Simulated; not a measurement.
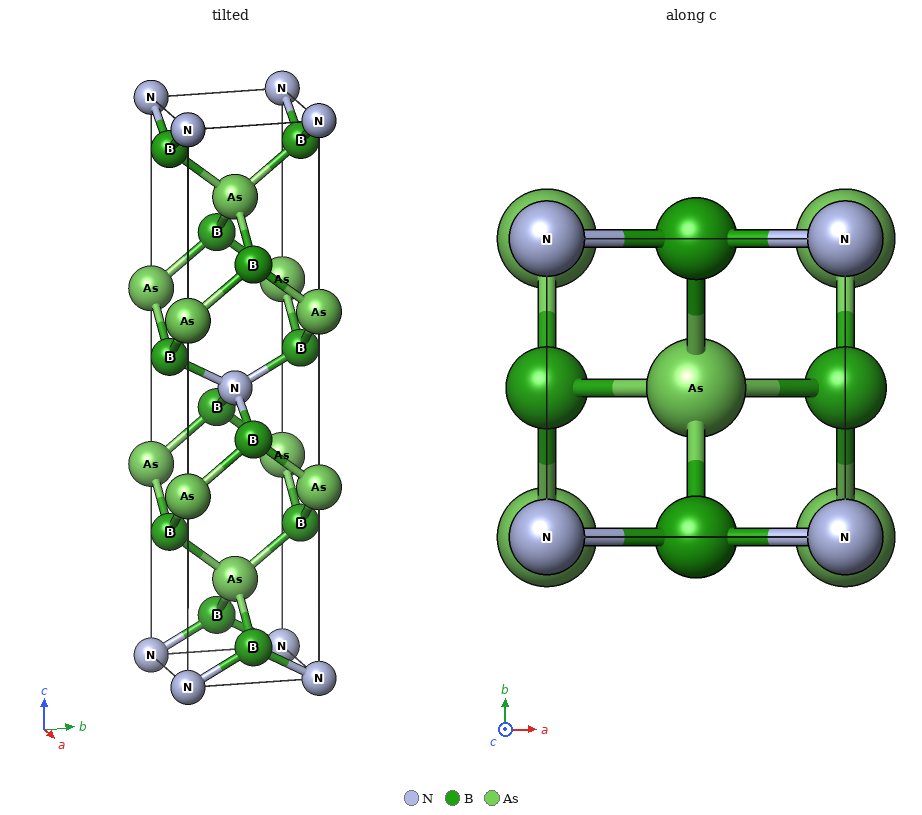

Ball-and-stick model, viewed slightly off an axis and along the c axis. Thin lines show the conventional unit cell, with boundary atoms drawn in all their periodic places.

B₃As₂N, space group I-4m2 (No. 119), a = 3.141 Å, b = 3.141 Å, c = 13.282 Å, α = 90.00°, β = 90.00°, γ = 90.00°. The structure comes from a structure type filled with these elements by a generator (whether the compound takes this form wasn't checked). Earlier steps of the study, as a rule a relaxation of our own, may have changed the cell and positions, so they can lie some per cent off the listed ones. A calculation with the program used it as input.

This one geometry was computed with an electronic-structure code (DFT, plane waves, PAW) at five levels of theory: PBE, PBE with spin-orbit coupling, PBE0, HSE06 and r2SCAN. It was relaxed beforehand with r2SCAN.

### Which level gives the highest pressure at this volume, and what does that say about its equilibrium volume?

Highest: PBE (2.4 GPa) and PBE with spin-orbit coupling (2.4 GPa), which points to the largest equilibrium volume. Lowest, with the smallest volume: PBE0 (-1.9 GPa) and HSE06 (-1.9 GPa). Levels within 0.5 GPa of each other can't be told apart.

### How does the band gap change with the level of theory?

PBE with spin-orbit coupling: a gap of 0.10 eV, direct; PBE: a gap of 0.18 eV, direct; r2SCAN: a gap of 0.38 eV, direct; HSE06: a gap of 0.92 eV, direct; PBE0: a gap of 1.61 eV, direct.

### Collect the results in a table.

| level | cutoff (eV) | k-mesh of the run's cell | gap (eV) | pressure (GPa) |
| --- | --- | --- | --- | --- |
| PBE | 420 | 12×12×12 | 0.18 | 2.4 |
| PBE with spin-orbit coupling | 420 | 12×12×12 | 0.10 | 2.4 |
| PBE0 | 420 | 6×6×6 | 1.61 | -1.9 |
| HSE06 | 420 | 6×6×6 | 0.92 | -1.9 |
| r2SCAN | 500 | 12×12×12 | 0.38 | 0.0 |

Gaps are taken on the k-mesh, the band path or extra points of each run.

Cost: 5 timed runs behind this (inputs of 6 atoms) took 8.4 s to 2.2 min of wall time each (median 52 s), on 4 threads of Arm Neoverse V2. For example: PBE band structure, 8.4 s; r2SCAN single point, 16 s; HSE06 single point, 2.1 min; PBE0 single point, 2.2 min. Launch command: `dft run input.yaml --threads 4 --pin off --max-ram 6451MiB --backend cpu --events-out ev --progress --plain --runs-dir out`. This isn't a like-for-like benchmark. The hosts were shared, so the times are rough. The program was a development build.
